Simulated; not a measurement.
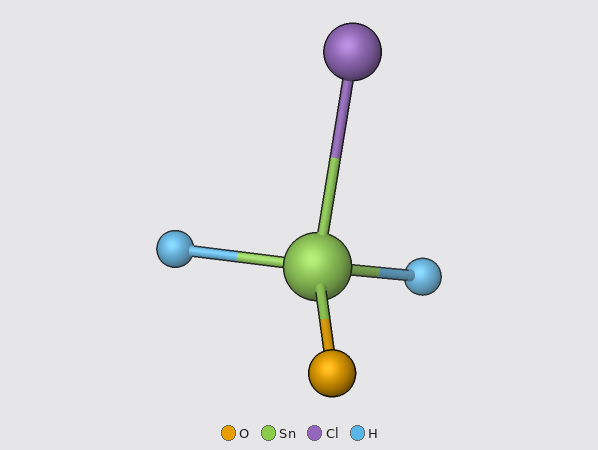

State: charge −1, singlet. Computed geometry: PBE0-D4/def2-TZVPD optimisation. No frequency run is at hand to confirm it as a minimum. Properties computed with RKS PBE0-D4/def2-TZVPPD, core potentials on Sn.

Estimate the HOMO energy (Kohn–Sham orbital).

−1.86 eV.

Time and hardware: the PBE0-D4/def2-TZVPPD run behind this (5 atoms in its input) needed 2.4 s of wall time on 2 threads of Arm Neoverse V2. The host was shared, and the program was a development build.
